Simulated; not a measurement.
Run report: GaH₃O, geometry relaxation

GaH₃O, computed with RKS PBE0/def2-SVP.

The input holds or restrains some coordinates. It belongs to a series of runs on one base structure; here: pulled along the bonds that form and break, towards end B.

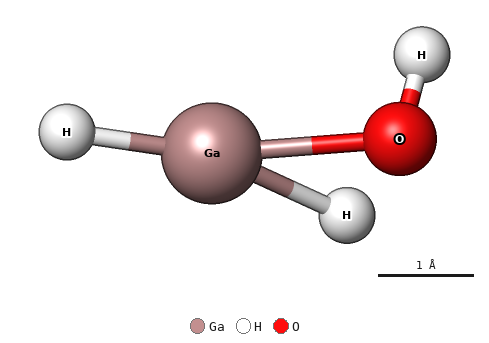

Fig. 1: The structure as given in the input (ball-and-stick view, seen at a tilt). Sticks mark near contacts. Bond lengths as drawn: Ga–H 1.57 to 1.77 Å, Ga–O 1.99 Å and H–O 1.01 Å.

The input
```yaml
crystal:
  periodic: [false, false, false]
  atoms:
    - { symbol: Ga, position_ang: [0.0, 0.0, 0.0] }
    - { symbol: H, position_ang: [1.0752, 0.0, 1.406] }
    - { symbol: O, position_ang: [1.9596, 0.0, 0.3462] }
    - { symbol: H, position_ang: [2.2595, -0.9519, 0.1913] }
    - { symbol: H, position_ang: [-1.3596, 0.0, -0.785] }
basis:
  gaussian: { orbitals: def2-SVP }
hamiltonian:
  xc: pbe0
relax:
  f_tol: 0.15
  max_steps: 25
  restrain:
    - { distance: [1, 2], at: 1.01, k: 30.0 }
    - { distance: [0, 1], at: 2.77, k: 30.0 }
    - { distance: [0, 2], at: 2.99, k: 30.0 }
```

Launch command:
```bash
dft run input.yaml --threads 1 --pin off --max-ram 2048MiB --backend cpu --events-out ev --progress --plain --runs-dir out
```

The program's output
```
The last accepted step is kept in [file] (removed where the run ends without a failure and the disk answers)
Engine: dft, aarch64-unknown-linux-gnu
Functional definition: PBE0
  parameter a = 0.25
  parameter kappa = 0.804
  parameter beta = 0.06672455060314922
  exchange = (1 - a)*pbe_x(kappa = kappa, mu = beta*pi^2/3) + a*exact_x
  correlation = pbe_c(beta = beta)
644 factors; integrals over basis functions are off by at most 2.9e-4 eV
mean field evaluation 1: about -54447.3463 eV, gradient 5.5e1 eV
mean field evaluation 2: about -54380.8660 eV, gradient 1.6e2 eV
mean field evaluation 4: about -54452.8385 eV, gradient 9.4e0 eV
mean field evaluation 8: about -54453.0487 eV, gradient 1.8e-1 eV
mean field evaluation 16: about -54453.0488 eV, gradient 2.1e-5 eV
mean field -54453.04880366 eV, -2001.1126339324 hartree, gradient 2.1e-5 eV, S^2 0.000000; 0 other end points of the search recorded, 0 dependent functions left out
the calculation of the forces begins
reference -54453.04882911 eV, -2001.1126348675 hartree; 21, 21 occupied and 40, 40 virtual orbitals, 644 factors
relax step   1: F+E_penalty+E_count = -54453.04880366 eV  Δ(F+E_penalty+E_count) = +0.000e0 eV  max|allowed force component| = 2.936e0 eV/Å  E_restraint = 32.05896383 eV  max|allowed force component, restraints' pulls added| = 4.805e1 eV/Å  Δτ_max = 0.0000 Å  (27 SCF iters, accepted)
  distance H 1 - O 2 = 1.3803 Å
  distance Ga 0 - H 1 = 1.7700 Å
  distance Ga 0 - O 2 = 1.9899 Å
these checks for a lower state are left out or cut short: starts, cluster_reference, orbital_swaps, neighbouring_geometries, increment
644 factors; integrals over basis functions are off by at most 3.2e-4 eV
mean field -54452.43466040 eV, -2001.0900645839 hartree, gradient 7.7e-5 eV, S^2 0.000000; 0 other end points of the search recorded, 0 dependent functions left out
[... from here on the field's lines of each further geometry are left out, up to the last ...]
relax step   2: F+E_penalty+E_count = -54452.43466040 eV  Δ(F+E_penalty+E_count) = +6.141e-1 eV  max|allowed force component| = 4.810e0 eV/Å  E_restraint = 17.26455386 eV  max|allowed force component, restraints' pulls added| = 3.230e1 eV/Å  Δτ_max = 0.1948 Å  (34 SCF iters, accepted)
relax step   3: F+E_penalty+E_count = -54452.30804754 eV  Δ(F+E_penalty+E_count) = +1.266e-1 eV  max|allowed force component| = 7.317e0 eV/Å  E_restraint = 6.02483950 eV  max|allowed force component, restraints' pulls added| = 1.582e1 eV/Å  Δτ_max = 0.1948 Å  (35 SCF iters, accepted)
relax step   4: F+E_penalty+E_count = -54453.58673236 eV  Δ(F+E_penalty+E_count) = -1.279e0 eV  max|allowed force component| = 6.497e0 eV/Å  E_restraint = 0.86371341 eV  max|allowed force component, restraints' pulls added| = 6.497e0 eV/Å  Δτ_max = 0.1950 Å  (31 SCF iters, accepted)
relax step   5: F+E_penalty+E_count = -54454.78712135 eV  Δ(F+E_penalty+E_count) = -1.200e0 eV  max|allowed force component| = 2.076e0 eV/Å  E_restraint = 0.07969302 eV  max|allowed force component, restraints' pulls added| = 2.076e0 eV/Å  Δτ_max = 0.1950 Å  (28 SCF iters, accepted)
relax step   6: F+E_penalty+E_count = -54455.17229903 eV  Δ(F+E_penalty+E_count) = -3.852e-1 eV  max|allowed force component| = 9.119e-1 eV/Å  E_restraint = 0.03019763 eV  max|allowed force component, restraints' pulls added| = 1.254e0 eV/Å  Δτ_max = 0.1971 Å  (28 SCF iters, accepted)
relax step   7: F+E_penalty+E_count = -54455.26770135 eV  Δ(F+E_penalty+E_count) = -9.540e-2 eV  max|allowed force component| = 8.171e-1 eV/Å  E_restraint = 0.01981363 eV  max|allowed force component, restraints' pulls added| = 8.185e-1 eV/Å  Δτ_max = 0.1995 Å  (28 SCF iters, accepted)
relax step   8: F+E_penalty+E_count = -54455.30337371 eV  Δ(F+E_penalty+E_count) = -3.567e-2 eV  max|allowed force component| = 1.455e0 eV/Å  E_restraint = 0.02787312 eV  max|allowed force component, restraints' pulls added| = 1.524e0 eV/Å  Δτ_max = 0.1951 Å  (28 SCF iters, accepted)
relax step   9: F+E_penalty+E_count = -54455.36845313 eV  Δ(F+E_penalty+E_count) = -6.508e-2 eV  max|allowed force component| = 7.856e-1 eV/Å  E_restraint = 0.01335610 eV  max|allowed force component, restraints' pulls added| = 7.009e-1 eV/Å  Δτ_max = 0.2000 Å  (28 SCF iters, accepted)
the calculation of the forces begins
reference -54455.38629517 eV, -2001.1985351610 hartree; 21, 21 occupied and 40, 40 virtual orbitals, 644 factors
relax step  10: F+E_penalty+E_count = -54455.38627111 eV  Δ(F+E_penalty+E_count) = -1.782e-2 eV  max|allowed force component| = 7.644e-1 eV/Å  E_restraint = 0.01239985 eV  max|allowed force component, restraints' pulls added| = 3.069e-2 eV/Å  Δτ_max = 0.1450 Å  (27 SCF iters, accepted)
  distance H 1 - O 2 = 0.9831 Å
  distance Ga 0 - H 1 = 2.7731 Å
  distance Ga 0 - O 2 = 2.9802 Å
```

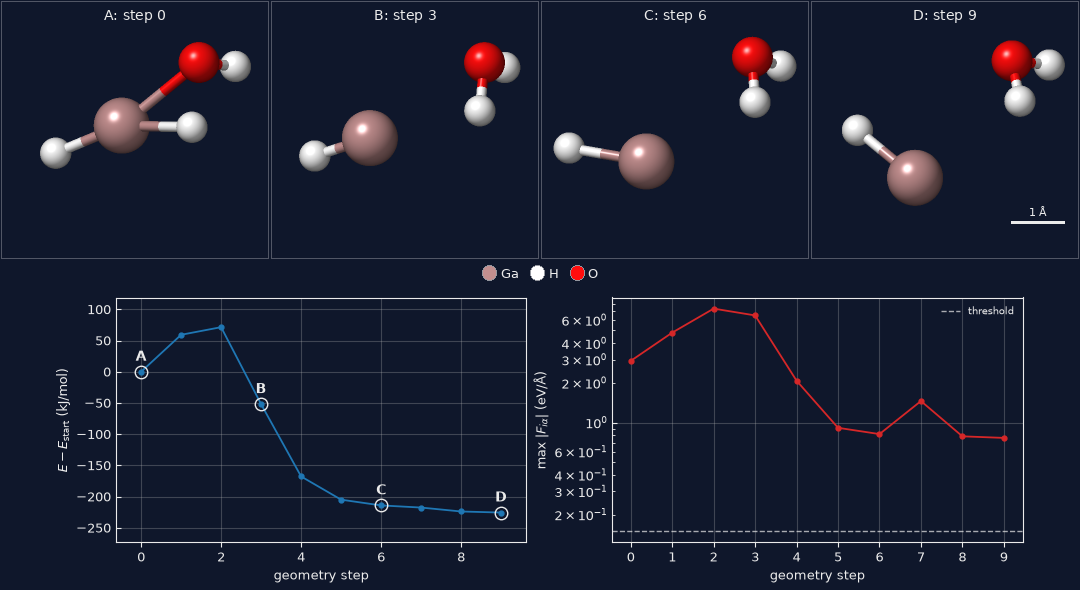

Fig. 2: Frames of the restrained relaxation (ball-and-stick view, seen at a tilt) above the curves, on which the letters mark them (the first geometry is step 0 here and step 1 in the log).

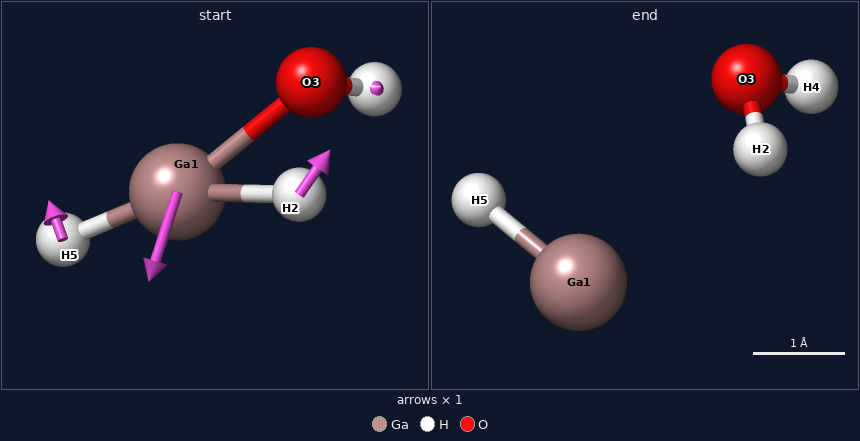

Fig. 3: Before (left) and after (right) the restrained relaxation, at one scale (ball-and-stick view, seen at a tilt). The pink arrows give the displacements, at true length. After 9 geometry steps the energy has fallen by 225.5 kJ/mol. The largest force component goes from 2.9 to 0.76 eV/Å. Ga1 moves most after the best rigid fit: 1.05 Å. Largest moves by element: Ga 1.05 Å, H 0.61 Å, O 0.08 Å. Among the contacts that change: Ga1–H2 1.770 → 2.773 Å, Ga1–O3 1.990 → 2.980 Å, H2–O3 1.380 → 0.983 Å, Ga1–H5 1.570 → 1.673 Å. New bonds form: H2–O3 (1.38 → 0.98 Å). Bonds break: Ga1–H2 (1.77 → 2.77 Å), Ga1–O3 (1.99 → 2.98 Å). (Atoms are counted from 1 in the order of the input.)

```
644 factors; integrals over basis functions are off by at most 9.4e-4 eV
mean field -54455.38627111 eV, -2001.1985342769 hartree, gradient 2.5e-5 eV, S^2 0.000000; 1 other end points of the search recorded, 0 dependent functions left out
the calculation of the forces begins
reference -54455.38629517 eV, -2001.1985351610 hartree; 21, 21 occupied and 40, 40 virtual orbitals, 644 factors
Total energy: -54455.38629517 eV, -2001.1985351610 hartree
Atom 0 at    -0.942726    -0.272937     0.355300 Å, force     0.212012     0.036387    -0.048307 eV/Å
Atom 1 at     1.642454    -0.011312     1.323959 Å, force     0.410761     0.042608    -0.698283 eV/Å
Atom 2 at     2.022596     0.018319     0.417784 Å, force    -0.621206    -0.059811     0.764414 eV/Å
Atom 3 at     2.358199    -0.878878     0.300143 Å, force    -0.002551    -0.002326    -0.030687 eV/Å
Atom 4 at    -1.145823     0.192908    -1.238685 Å, force     0.000984    -0.016859     0.012863 eV/Å
Dipole moment:     0.169120    -0.298833     0.252342 e Å
```

Trajectory as extended XYZ (Å, eV, eV/Å), 10 frames, from step=1 to step=10
```
5
Properties=species:S:1:pos:R:3:forces:R:3 step=1 energy=-54453.04880
Ga    0.0000    0.0000    0.0000   -0.2789   0.3204   2.9360
H     1.0752    0.0000    1.4060   -0.7524  -0.0879  -0.4649
O     1.9596    0.0000    0.3462    1.1610  -1.5063  -1.4364
H     2.2595   -0.9519    0.1913   -0.0721   1.3392   0.3546
H    -1.3596    0.0000   -0.7850   -0.0576  -0.0654  -1.3893
5
Properties=species:S:1:pos:R:3:forces:R:3 step=2 energy=-54452.43466
Ga   -0.1715    0.0027   -0.0923    3.1340   0.1680   4.8099
H     1.1892   -0.0007    1.4573    1.1542  -0.3675  -3.0250
O     2.0312   -0.0042    0.4044   -0.7723  -0.5593   0.9682
H     2.2624   -0.9493    0.1930   -0.1070   0.7585   0.6776
H    -1.3767   -0.0004   -0.8039   -3.4089   0.0002  -3.4307
5
Properties=species:S:1:pos:R:3:forces:R:3 step=3 energy=-54452.30805
Ga   -0.3517    0.0047   -0.1662    6.2474  -0.0813   5.9537
H     1.3511   -0.0081    1.4595    2.9799  -0.6239  -4.3969
O     2.1126   -0.0051    0.5152   -1.4069  -0.4509   2.9401
H     2.2593   -0.9435    0.2035   -0.5033   1.0591   1.1074
H    -1.4365    0.0001   -0.8535   -7.3171   0.0971  -5.6042
5
Properties=species:S:1:pos:R:3:forces:R:3 step=4 energy=-54453.58673
Ga   -0.4891    0.0013   -0.1992    5.6566  -0.2277   5.0561
H     1.5433   -0.0253    1.4313    1.4266  -0.5828  -2.2611
O     2.1972   -0.0116    0.6445   -0.0797  -0.7294   1.0138
H     2.2435   -0.9202    0.2307   -0.5060   1.3686   1.2367
H    -1.5602    0.0039   -0.9488   -6.4975   0.1713  -5.0454
5
Properties=species:S:1:pos:R:3:forces:R:3 step=5 energy=-54454.78712
Ga   -0.5373   -0.0101   -0.1551    1.5382  -0.2104   1.9530
H     1.6555   -0.0378    1.4450    0.5538  -0.3574  -1.0835
O     2.2882   -0.0248    0.6889    0.2391   0.1464   0.5441
H     2.2335   -0.8926    0.2584   -0.2551   0.2589   0.5300
H    -1.7052    0.0134   -1.0787   -2.0760   0.1626  -1.9436
5
Properties=species:S:1:pos:R:3:forces:R:3 step=6 energy=-54455.17230
Ga   -0.6433   -0.0702   -0.0002   -0.1553  -0.1423   0.4273
H     1.7361   -0.0411    1.4479    0.5262  -0.0688  -0.9119
O     2.3102   -0.0038    0.6474   -0.2703   0.1579   0.6841
H     2.2672   -0.9014    0.2991   -0.0365  -0.0563   0.1466
H    -1.7355    0.0646   -1.2357   -0.0641   0.1096  -0.3461
5
Properties=species:S:1:pos:R:3:forces:R:3 step=7 energy=-54455.26770
Ga   -0.7267   -0.2252    0.0937   -0.2144  -0.0809   0.1260
H     1.7217    0.0090    1.3951    0.4834  -0.0242  -0.8171
O     2.2413    0.0153    0.5578   -0.4081  -0.3861   0.5980
H     2.3420   -0.9360    0.3740   -0.0399   0.4447   0.1247
H    -1.6436    0.1850   -1.2621    0.1790   0.0465  -0.0316
5
Properties=species:S:1:pos:R:3:forces:R:3 step=8 energy=-54455.30337
Ga   -0.8480   -0.3034    0.2250   -0.1393   0.1244  -0.3281
H     1.6980    0.0115    1.3446    0.4160   0.1989  -0.8568
O     2.1383    0.0190    0.4602   -0.2376  -1.4553   0.9401
H     2.4266   -0.9314    0.4170   -0.3136   1.2694  -0.1375
H    -1.4802    0.2523   -1.2884    0.2745  -0.1374   0.3823
5
Properties=species:S:1:pos:R:3:forces:R:3 step=9 energy=-54455.36845
Ga   -0.8963   -0.3098    0.2916    0.1185   0.0300  -0.0331
H     1.6678    0.0167    1.3264    0.3926   0.1065  -0.7297
O     2.0786    0.0197    0.4317   -0.4414  -0.6825   0.7856
H     2.3696   -0.9105    0.3586   -0.1383   0.5671  -0.0672
H    -1.2850    0.2320   -1.2498    0.0686  -0.0211   0.0444
5
Properties=species:S:1:pos:R:3:forces:R:3 step=10 energy=-54455.38627
Ga   -0.9427   -0.2729    0.3553    0.2120   0.0364  -0.0483
H     1.6425   -0.0113    1.3240    0.4108   0.0426  -0.6983
O     2.0226    0.0183    0.4178   -0.6212  -0.0598   0.7644
H     2.3582   -0.8789    0.3001   -0.0026  -0.0023  -0.0307
H    -1.1458    0.1929   -1.2387    0.0010  -0.0169   0.0129
```

Key numbers

```tsv
quantity	value
outcome	converged under the restraints of the input
total energy	−54455.3863 eV
mean-field energy	−54455.3863 eV
largest force (length of the vector) at the end, held atoms and coordinates included	0.987 eV/Å
hardware	1 thread of Arm Neoverse V2, 24 GiB of memory available, shared host
wall time	15 s
peak memory	0.11 GiB
```
